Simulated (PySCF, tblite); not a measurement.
# C₄H₈Se₂Si: geometry, infrared bands and NMR shifts

Aim: predict the infrared bands and NMR shifts of C₄H₈Se₂Si (`C#CCC[Se][Se][SiH3]`).

Computed with tblite 0.8.0 and PySCF 2.14.0, with density-fitted response routines of our own, on a single molecule in the gas phase. Atoms are numbered from 0 throughout.

### Step 1. Starting geometry

15 atoms, charge 0, multiplicity 1; geometry from: force field or distance geometry start.

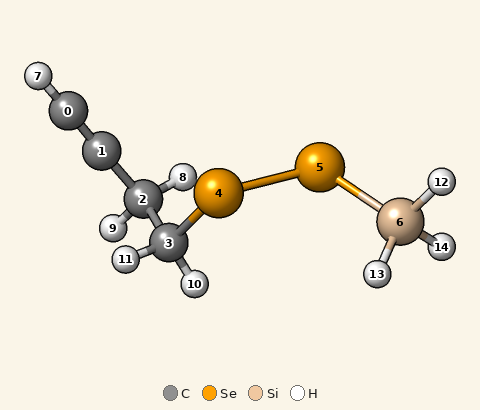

As it starts; carbon grey, selenium orange, silicon light orange, hydrogen white, atoms numbered.

### Step 2. Relaxing the molecule with GFN2-xTB

The job: settings as JSON, then the geometry in Å.

```
{"job": {"kind": "relax", "xc": "GFN2-xTB", "basis": "xTB"}, "charge": 0, "multiplicity": 1}
C     -3.213700    -1.676400     0.732700
C     -2.709600    -0.704100     0.213800
C     -2.053800     0.448000    -0.403200
C     -0.950300    -0.015900    -1.323200
Se     0.400300    -1.022200    -0.298500
Se     1.735400     0.529700     0.952800
Si     3.847000     0.672100     0.142000
H     -3.678500    -2.526600     1.177500
H     -1.665200     1.161900     0.357300
H     -2.816800     0.940600    -1.032700
H     -0.509400     0.770800    -1.936700
H     -1.425600    -0.785100    -2.004100
H      4.860700     0.052400     1.012400
H      3.985500     0.042000    -1.184900
H      4.189600     2.120900     0.067300
```

On the command line:

```bash
> OMP_NUM_THREADS=1 python probes_run.py task.json out
```

This one command runs all jobs of the session in turn.

Log:

```text
step      E/eV     max force
  0    -563.02416    1.284
  1    -563.07499    3.009
  2    -563.13175    1.361
  3    -563.16677    0.487
  4    -563.18631    0.326
  5    -563.20482    0.459
  6    -563.21963    0.378
  7    -563.23296    0.231
  8    -563.24281    0.237
  9    -563.25188    0.309
 10    -563.26017    0.272
 11    -563.26696    0.224
 12    -563.27298    0.229
 13    -563.28038    0.288
 14    -563.28952    0.352
 15    -563.29836    0.273
 16    -563.30543    0.254
 17    -563.31080    0.226
 18    -563.31563    0.229
 19    -563.32021    0.165
 20    -563.32407    0.205
 21    -563.32756    0.187
 22    -563.33114    0.156
 23    -563.33424    0.142
 24    -563.33637    0.115
 25    -563.33800    0.116
 26    -563.33942    0.108
 27    -563.34041    0.075
 28    -563.34091    0.049
 29    -563.34118    0.045
 30    -563.34152    0.072
 31    -563.34208    0.098
 32    -563.34279    0.090
 33    -563.34334    0.060
 34    -563.34363    0.051
 35    -563.34385    0.048
 36    -563.34417    0.056
 37    -563.34464    0.062
 38    -563.34519    0.061
 39    -563.34564    0.058
 40    -563.34597    0.046
 41    -563.34622    0.035
 42    -563.34643    0.033
 43    -563.34658    0.031
 44    -563.34672    0.027
 45    -563.34688    0.032
 46    -563.34705    0.036
 47    -563.34722    0.047
 48    -563.34741    0.047
 49    -563.34763    0.040
 50    -563.34789    0.051
 51    -563.34810    0.039
 52    -563.34824    0.031
 53    -563.34836    0.030
 54    -563.34851    0.037
 55    -563.34872    0.042
 56    -563.34892    0.042
 57    -563.34908    0.049
 58    -563.34923    0.047
 59    -563.34947    0.047
 60    -563.34985    0.060
 61    -563.35029    0.051
 62    -563.35069    0.053
 63    -563.35109    0.057
 64    -563.35158    0.078
 65    -563.35218    0.090
 66    -563.35282    0.066
 67    -563.35341    0.056
 68    -563.35396    0.050
 69    -563.35452    0.071
 70    -563.35510    0.081
 71    -563.35570    0.069
 72    -563.35638    0.070
 73    -563.35708    0.087
 74    -563.35786    0.141
 75    -563.35907    0.102
 76    -563.36117    0.058
 77    -563.36251    0.063
 78    -563.36346    0.071
 79    -563.36405    0.072
 80    -563.36508    0.077
 81    -563.36639    0.100
 82    -563.36807    0.117
 83    -563.36917    0.098
 84    -563.36970    0.108
 85    -563.37068    0.073
 86    -563.37126    0.062
 87    -563.37242    0.087
 88    -563.37353    0.103
 89    -563.37441    0.066
 90    -563.37497    0.065
 91    -563.37526    0.050
 92    -563.37556    0.047
 93    -563.37590    0.056
 94    -563.37619    0.049
 95    -563.37637    0.038
 96    -563.37648    0.038
 97    -563.37659    0.029
 98    -563.37674    0.037
 99    -563.37690    0.047
100    -563.37713    0.046
101    -563.37736    0.048
102    -563.37755    0.032
103    -563.37765    0.023
104    -563.37770    0.020
105    -563.37774    0.022
106    -563.37780    0.021
107    -563.37786    0.016
108    -563.37792    0.020
109    -563.37795    0.005
```

Relaxation path: (not every step is listed)

```csv
step,energy from step 0 (eV),largest force (eV/Å)
0,0.0000,1.2839
1,-0.0508,3.0087
2,-0.1076,1.3615
3,-0.1426,0.4872
4,-0.1621,0.3259
5,-0.1807,0.4587
6,-0.1955,0.3785
7,-0.2088,0.2307
8,-0.2186,0.2365
17,-0.2866,0.2263
26,-0.3153,0.1083
35,-0.3197,0.0480
44,-0.3226,0.0275
53,-0.3242,0.0303
62,-0.3265,0.0530
71,-0.3315,0.0691
80,-0.3409,0.0766
89,-0.3502,0.0663
98,-0.3526,0.0373
104,-0.3535,0.0197
105,-0.3536,0.0217
106,-0.3536,0.0214
107,-0.3537,0.0156
108,-0.3538,0.0201
109,-0.3538,0.0054
```

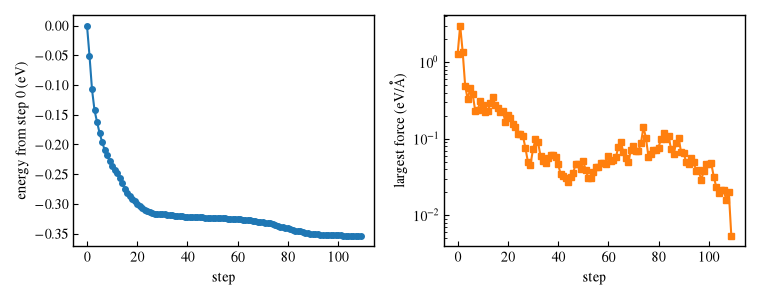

Energy and largest force along the relaxation.

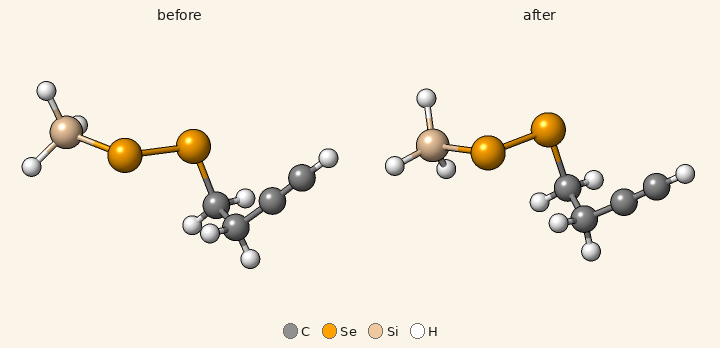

The geometry before (left) and after (right).

Close pairs (by a distance rule), those that changed most:

```
   bond  before (Å)  after (Å)  change (Å)
Se4–Se5       2.399      2.312      -0.088
 C3–H11       1.132      1.091      -0.041
Se5–Si6       2.266      2.306      +0.039
Si6–H14       1.491      1.455      -0.035
  C0–H7       1.066      1.049      -0.017
  C2–H8       1.113      1.097      -0.016
  C0–C1       1.212      1.196      -0.016
Si6–H12       1.473      1.458      -0.015
```

The next job starts from the end point, and lists it.

### Step 3. Harmonic vibrations with GFN2-xTB

The job: settings as JSON, then the geometry in Å.

```
{"job": {"kind": "ir", "xc": "GFN2-xTB", "basis": "xTB"}, "charge": 0, "multiplicity": 1}
C     -3.327226    -1.397653     0.687873
C     -2.617329    -0.578582     0.181439
C     -1.715170     0.367751    -0.440666
C     -0.580780    -0.342636    -1.166799
Se     0.612761    -1.344489     0.063421
Se     1.510701     0.435074     1.234414
Si     3.390273     0.852542    -0.033960
H     -3.964650    -2.098319     1.138192
H     -1.301852     1.027954     0.331711
H     -2.269896     0.984166    -1.155942
H      0.041306     0.367745    -1.715932
H     -0.963287    -1.098319    -1.854484
H      4.313368    -0.266913     0.112229
H      2.970424     0.999261    -1.426967
H      3.896944     2.100408     0.517903
```

Log:

```text
mode    cm-1     km/mol
  1      25.5      0.84
  2      28.9      0.28
  3      61.6      0.63
  4      68.6      0.04
  5      89.6      0.16
  6     115.6      0.36
  7     197.8      0.24
  8     249.0      0.60
  9     263.9      0.36
 10     307.6      0.48
 11     344.0     19.20
 12     466.8      1.97
 13     505.3     31.03
 14     516.0     15.98
 15     517.1     24.81
 16     643.3     21.86
 17     668.0     17.56
 18     730.1    178.81
 19     743.3    659.00
 20     766.9    151.68
 21     786.7     16.55
 22     919.2      5.48
 23     951.6      2.44
 24    1060.2      1.73
 25    1103.4      5.08
 26    1154.8      4.40
 27    1221.8     28.82
 28    1308.2      0.71
 29    1414.0      1.89
 30    1436.9      8.25
 31    2266.9    185.05
 32    2295.8      9.30
 33    2302.0    171.37
 34    2329.4    235.82
 35    2914.5     25.52
 36    2936.9     21.01
 37    2947.9     34.71
 38    2975.2     14.43
 39    3399.3      4.99
```

Which atoms move in the most intense modes:

```
cm⁻¹  km/mol                         atoms
 505    31.0            H12 55 %, H13 33 %
 730   178.8            H14 58 %, H12 29 %
 743   659.0  H14 38 %, H13 37 %, H12 18 %
 767   151.7            H13 51 %, H12 44 %
2267   185.1                      H13 97 %
2302   171.4                      H12 94 %
2329   235.8                      H14 93 %
2948    34.7                      H10 88 %
```

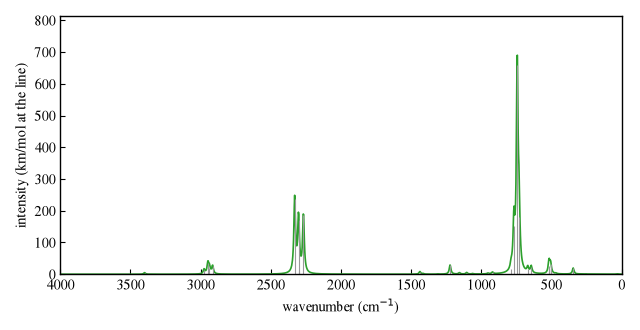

The infrared spectrum from these modes, unscaled. Lines are broadened to a width of 14 cm⁻¹ (Lorentzian).

### Step 4. Nuclear shieldings: PBE0/pcSseg-1

The job, as its differences from that of step 3:

```diff
@@ -1,2 +1,2 @@
-{"job": {"kind": "ir", "xc": "GFN2-xTB", "basis": "xTB"}, "charge": 0, "multiplicity": 1}
+{"job": {"kind": "nmr", "xc": "PBE0", "basis": "pcSseg-1"}, "charge": 0, "multiplicity": 1}
 C     -3.327226    -1.397653     0.687873
```

Level: GIAO PBE0/pcSseg-1 NMR shielding, non-relativistic, gas phase.

Log:

```text
coarse grid: 61576 points
cycle   1  E = -5248.3194175565  dE = -1.364e+00  |g| = 9.885e-01  |ddm| = 3.966e+00
cycle   2  E = -5248.3356836146  dE = -1.627e-02  |g| = 6.032e-01  |ddm| = 9.049e-01
cycle   3  E = -5248.3693585107  dE = -3.367e-02  |g| = 1.273e-01  |ddm| = 5.075e-01
cycle   4  E = -5248.3714807904  dE = -2.122e-03  |g| = 5.826e-02  |ddm| = 1.518e-01
cycle   5  E = -5248.3722758179  dE = -7.950e-04  |g| = 1.390e-02  |ddm| = 4.509e-02
cycle   6  E = -5248.3723223813  dE = -4.656e-05  |g| = 3.903e-03  |ddm| = 1.588e-02
cycle   7  E = -5248.3723262089  dE = -3.828e-06  |g| = 9.612e-04  |ddm| = 4.145e-03
final grid: 125888 points
cycle   8  E = -5248.3722815887  dE =  1.707e-07  |g| = 1.331e-03  |ddm| = 3.376e-03
cycle   9  E = -5248.3722808251  dE =  7.636e-07  |g| = 2.145e-03  |ddm| = 3.157e-03
cycle  10  E = -5248.3722820363  dE = -1.211e-06  |g| = 3.740e-04  |ddm| = 1.961e-03
cycle  11  E = -5248.3722820711  dE = -3.479e-08  |g| = 5.136e-05  |ddm| = 3.058e-04
cycle  12  E = -5248.3722820718  dE = -6.858e-10  |g| = 6.830e-06  |ddm| = 5.582e-05
converged SCF energy = -5248.3722820718

GIAO shielding tensors (ppm)
atom      isotropic    diamagn.    paramagn.     s11        s22        s33       span
  0 C      109.867     256.438    -146.571     33.642     40.237    255.721    222.079
  1 C       98.761     262.876    -164.114     -2.647      5.973    292.957    295.604
  2 C      166.378     246.342     -79.965    150.951    170.443    177.738     26.787
  3 C      142.513     248.830    -106.317    131.557    136.574    159.407     27.851
  4 Se    1475.581    2998.513   -1522.932   1088.372   1422.505   1915.865    827.494
  5 Se    1983.938    3001.368   -1017.430   1561.144   1796.723   2593.947   1032.803
  6 Si     402.764     879.172    -476.409    363.579    389.919    454.793     91.215
  7 H       30.277      33.820      -3.543     24.531     25.069     41.231     16.700
  8 H       28.612      28.942      -0.330     23.158     29.886     32.793      9.634
  9 H       29.077      25.846       3.231     22.716     27.368     37.147     14.431
 10 H       28.924      31.455      -2.531     21.990     29.143     35.640     13.650
 11 H       29.299      30.366      -1.067     23.271     26.918     37.708     14.437
 12 H       27.001      28.182      -1.181     22.497     24.803     33.704     11.207
 13 H       27.137      28.925      -1.788     22.154     26.416     32.840     10.686
 14 H       26.939      28.145      -1.206     22.256     24.079     34.481     12.226
```

It took 78 s on 1 thread of Arm Neoverse N1, shared host; peak memory 0.92 GiB.

Shifts follow as δ = σ(reference) − σ, with reference shieldings (ppm) from runs at the same level and on the same kind of geometry: ¹H TMS 31.72, ¹³C TMS 186.9, ²⁹Si TMS 349.2, ⁷⁷Se Me2Se 1758. The references are single molecules in the gas phase. Atoms listed in one row are averaged.

| atoms | environment | σ (ppm) | δ (ppm) |
| --- | --- | --- | --- |
| C1 | alkyne carbon | 98.8 | 88.2 |
| C0 | terminal alkyne carbon | 109.9 | 77.1 |
| C3 | sp3 CH2 bonded to Se | 142.5 | 44.4 |
| C2 | propargylic sp3 CH2 | 166.4 | 20.5 |
| H12, H13, H14 | hydrogen on a silicon bonded to Se | 27.03 | 4.69 |
| H8, H9 | hydrogen on a propargylic sp3 CH2 | 28.84 | 2.87 |
| H10, H11 | hydrogen on an sp3 CH2 bonded to Se | 29.11 | 2.61 |
| H7 | hydrogen on a terminal alkyne carbon | 30.28 | 1.44 |
| Se4 | selenium bonded to C, Se | 1476 | 283 |
| Se5 | selenium bonded to Se, Si | 1984 | -226 |
| Si6 | silicon bonded to Se, 3 H | 402.8 | -53.6 |

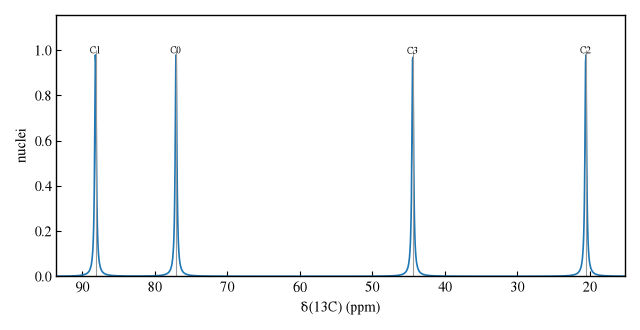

¹³C lines at the computed shifts, without couplings. Lines are broadened to a width of 0.27 ppm (Lorentzian).

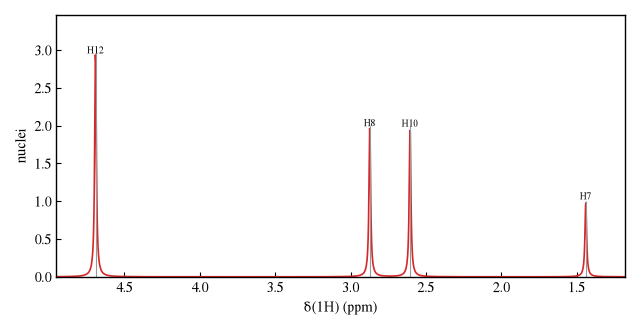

¹H lines at the computed shifts, without couplings. Lines are broadened to a width of 0.01 ppm (Lorentzian).

The run also stored atomic charges by several schemes (e):

```csv
atoms,Mulliken,IAO,Hirshfeld,ESP fit
C0,-0.36,-0.25,-0.13,-0.48
C1,0.15,-0.03,-0.05,0.02
C2,-0.14,-0.27,-0.06,0.05
C3,-0.28,-0.35,-0.08,-0.26
Se4,-0.05,0.06,0.04,-0.05
Se5,-0.35,-0.19,-0.06,-0.14
Si6,0.53,0.49,0.27,0.19
```

Mulliken charges:

C0 -0.36; C1 0.15; C2 -0.14; C3 -0.28; Se4 -0.05; Se5 -0.35; Si6 0.53; H7 0.04; H8 0.18; H9 0.16; H10 0.16; H11 0.16; H12 -0.06; H13 -0.07; H14 -0.08

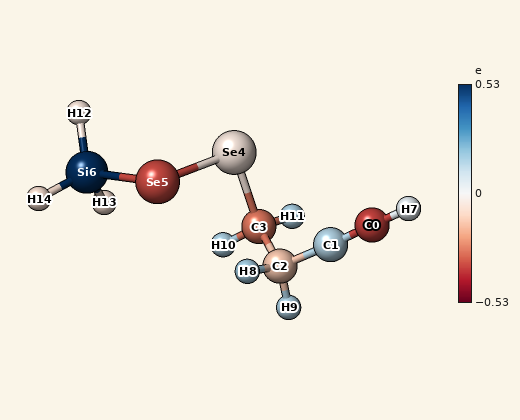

Mulliken charges, as colours on the atoms.

Mayer bond orders: C0–C1 2.58, C1–C2 1.06, C2–C3 1.02, C3–Se4 0.99, Se4–Se5 1.09, Se5–Si6 0.89.

### Step 5. Outcome

| quantity | value |
| --- | --- |
| strongest single infrared mode (GFN2-xTB) | 743 cm⁻¹, 659 km/mol |
| zero-point energy (GFN2-xTB) | 61.5 kcal/mol |
| ¹³C shifts against TMS (PBE0/pcSseg-1) | 88.2, 77.1, 44.4, 20.5 ppm |
| ¹H shifts against TMS (PBE0/pcSseg-1, means over atoms taken as alike) | 4.69, 2.87, 2.61, 1.44 ppm |
| ⁷⁷Se shifts against Me2Se (PBE0/pcSseg-1) | 283, -226 ppm |
| ²⁹Si shifts against TMS (PBE0/pcSseg-1) | -53.6 ppm |

**Reading.** The optimisation took 109 steps and gained 0.354 eV; among the close pairs (by a distance rule), Se4–Se5 changed most, from 2.399 to 2.312 Å. All 39 modes are real, so the xTB geometry is a minimum. The strongest single mode, at 743 cm⁻¹, moves mainly H14 and H13. GFN2-xTB is a fitted tight-binding method: band positions and strengths are rough. Its intensities can rank the bands wrongly. At PBE0/pcSseg-1: The largest span, 1033 ppm, is at Se5, where the paramagnetic term is -1017 ppm. Spin-orbit coupling is left out, which matters for shieldings and couplings at and beside the heavy atoms.
